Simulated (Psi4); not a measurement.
**UHSE06/def2-SVPD run of SiNH2F2 (SMILES [NH][SiH](F)F)**

What is the vertical electron affinity of SiNH2F2 at UHSE06/def2-SVPD? 

The calculation is run with Psi4 1.11.

1 further run of the same task is left out (set aside as unsound or not needed).

**1. The system as given**

SiNH2F2: 6 atoms, total charge 0, spin state doublet. As SMILES, `[NH][SiH](F)F`. Geometry: relaxed at PBE0-D4/def2-TZVP. This is one conformer, not always the lowest.

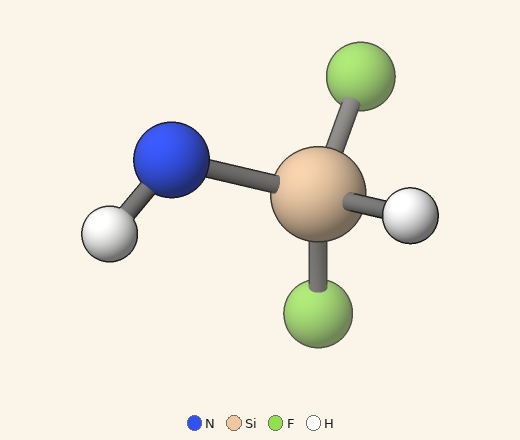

Viewed from a chosen angle; nitrogen blue, silicon light orange, fluorine green, hydrogen white.

**2. A single-point energy at UHSE06/def2-SVPD**

run.py

```python
import psi4

psi4.set_memory(2200000000)
psi4.set_num_threads(1)
psi4.core.set_output_file('output.dat', False)

mol = psi4.geometry("""
0 2
N
Si 1 1.727476
F 2 1.579961 1 107.88634
F 2 1.586993 3 106.4282 1 122.77384
H 1 1.020709 2 116.54767 3 144.56884
H 2 1.472628 3 109.8986 4 118.27165
symmetry c1
no_reorient
no_com
""")

psi4.set_options({
    'basis': 'def2-SVPD',
    'reference': 'uks',
    'puream': True,
    'e_convergence': 1e-09,
    'd_convergence': 1e-08,
    'scf_type': 'pk',
    'dft_radial_points': 99,
    'dft_spherical_points': 590,
    'maxiter': 100,
})

E, wfn = psi4.energy("hse06", molecule=mol, return_wfn=True)
print(f'hse06 energy: {E:.10f} Eh')
```

The run is started by

```bash
$ python run.py
```

output.dat:

```text
[...]
  Running in c1 symmetry.
[...]
  Nuclear repulsion =  175.745952744507747
[...]
  Multiplicity = 2
[...]
  Nalpha       = 21
  Nbeta        = 20
[...]
    Number of basis functions: 106
[...]
   @UKS iter   1:  -544.41662328851999   -3.76673e-01   6.26498e-03 ADIIS/DIIS
[...]
   @UKS iter  15:  -544.59520673379052   -3.18323e-12   5.16845e-09 DIIS
[...]
   @S^2 Observed:                7.535400252E-01
[...]
    Orbital Energies [Eh]
    ---------------------
    Alpha Occupied:
       1A    -66.343602     2A    -24.781236     3A    -24.779039
       4A    -14.430914     5A     -5.413220     6A     -3.753353
       7A     -3.751322     8A     -3.748948     9A     -1.220863
      10A     -1.199984    11A     -0.875499    12A     -0.590697
      13A     -0.521485    14A     -0.505897    15A     -0.497084
      16A     -0.464054    17A     -0.452274    18A     -0.439915
      19A     -0.399292    20A     -0.353669    21A     -0.333359
    Alpha Virtual:
      22A      0.004591    23A      0.018947    24A      0.028511
      25A      0.052120    26A      0.086589    27A      0.104227
[...]
  @UKS Final Energy:  -544.59520673379052
   => Energetics <=
    Nuclear Repulsion Energy =            175.7459527445077470
    One-Electron Energy =               -1104.3148683818346854
    Two-Electron Energy =                 421.8495935627006475
    DFT Exchange-Correlation Energy =     -37.8758846591642850
    Empirical Dispersion Energy =           0.0000000000000000
    VV10 Nonlocal Energy =                  0.0000000000000000
    Total Energy =                       -544.5952067337905191
[...]
 Multipole Moments:
 ------------------------------------------------------------------------------------
     Multipole            Electronic (a.u.)      Nuclear  (a.u.)        Total (a.u.)
 ------------------------------------------------------------------------------------
 L = 1.  Multiply by 2.5417464519 to convert [e a0] to [Debye]
 Dipole X            :         -1.7499121            1.8490650            0.0991529
 Dipole Y            :         -1.4267747            2.1156366            0.6888619
 Dipole Z            :          2.3592209           -2.6554614           -0.2962405
 Magnitude           :                                                    0.7563864
[...]
```

On the terminal:

```text
hse06 energy: -544.5952067338 Eh
```

It took 89 s on 1 thread of AMD EPYC 7R43 (Zen 3), shared host; peak memory 1 GiB.

**3. The singlet anion, same level**

f2h2nsi.xyz

```xyz
6
F2H2NSi
N     -0.025400     1.001700    -0.903700
Si     0.188000    -0.244900     0.273000
F      1.578700    -0.941400    -0.004700
F     -0.908600    -1.390200     0.207400
H     -0.977800     1.156700    -1.236500
H      0.187200     0.354100     1.618300
```

f2h2nsi_ase.py

```python
import numpy as np
from ase.calculators.psi4 import Psi4
from ase.io import read

atoms = read('f2h2nsi.xyz')
calc = Psi4(atoms=atoms, method='hse06', basis='def2-SVPD', memory='2200MB', num_threads=1, charge=-1, multiplicity=1, label='f2h2nsi')
calc.psi4.set_options({'puream': True, 'e_convergence': 1e-09, 'd_convergence': 1e-08, 'scf_type': 'pk', 'dft_radial_points': 99, 'dft_spherical_points': 590})
atoms.calc = calc

print(f'energy: {atoms.get_potential_energy():.6f} eV')
```

The run is started by

```bash
$ python f2h2nsi_ase.py
```

f2h2nsi.dat:

```text
[...]
  Running in c1 symmetry.
[...]
  Nuclear repulsion =  175.745953143268252
[...]
  Multiplicity = 1
[...]
  Nalpha       = 21
  Nbeta        = 21
[...]
    Number of basis functions: 106
[...]
   @RKS iter   1:  -544.23692229058008   -1.96972e-01   9.25433e-03 ADIIS/DIIS
[...]
   @RKS iter  13:  -544.67400139376275   -2.16005e-12   1.56551e-09 DIIS
[...]
    Orbital Energies [Eh]
    ---------------------
    Doubly Occupied:
       1A    -66.098095     2A    -24.575778     3A    -24.573703
       4A    -14.084013     5A     -5.166621     6A     -3.507911
       7A     -3.504548     8A     -3.501015     9A     -1.015897
      10A     -0.996066    11A     -0.528275    12A     -0.373712
      13A     -0.315782    14A     -0.291313    15A     -0.278162
      16A     -0.253080    17A     -0.241398    18A     -0.206463
      19A     -0.145079    20A     -0.022247    21A      0.013032
[...]
  @RKS Final Energy:  -544.67400139376275
   => Energetics <=
    Nuclear Repulsion Energy =            175.7459531432682525
    One-Electron Energy =               -1114.2154532865845340
    Two-Electron Energy =                 431.8802079248014252
    DFT Exchange-Correlation Energy =     -38.0847091752478448
    Empirical Dispersion Energy =           0.0000000000000000
    VV10 Nonlocal Energy =                  0.0000000000000000
    Total Energy =                       -544.6740013937627509
[...]
 Multipole Moments:
 ------------------------------------------------------------------------------------
     Multipole            Electronic (a.u.)      Nuclear  (a.u.)        Total (a.u.)
 ------------------------------------------------------------------------------------
 L = 1.  Multiply by 2.5417464519 to convert [e a0] to [Debye]
 Dipole X            :          1.2319562           -1.3705963           -0.1386401
 Dipole Y            :         -4.9769348            3.6106995           -1.3662353
 Dipole Z            :          0.7524830            0.1753524            0.9278354
 Magnitude           :                                                    1.6573167
[...]
```

Standard output:

```text
energy: -14821.334509 eV
```

Wall time 57 s (1 thread of AMD EPYC 7R43 (Zen 3), shared host); peak memory 1 GiB.

**4. What came out**

Level: UHSE06/def2-SVPD.

| quantity | value |
| --- | --- |
| doublet SiNH2F2: total energy | -544.59521 Eh |
| doublet SiNH2F2: dipole moment | 1.92 D |
| doublet SiNH2F2: HOMO energy (highest over α and β) | -8.51 eV |
| doublet SiNH2F2: LUMO energy (lowest over α and β) | -4.68 eV |
| doublet SiNH2F2: ⟨S²⟩ | 0.754 |
| singlet anion: total energy | -544.67400 Eh |
| singlet anion: HOMO energy | 0.35 eV |
| singlet anion: LUMO energy | 4.67 eV |
| singlet anion: HOMO–LUMO gap (to an unbound level, set by the basis) | 4.31 eV |
| vertical electron affinity (to the singlet anion) | 2.144 eV |

What this shows: At fixed nuclei the extra electron is bound by 2.14 eV (207 kJ/mol). The HOMO (singlet anion) lies at positive energy, 0.35 eV; only total energies tell whether the electron is bound.
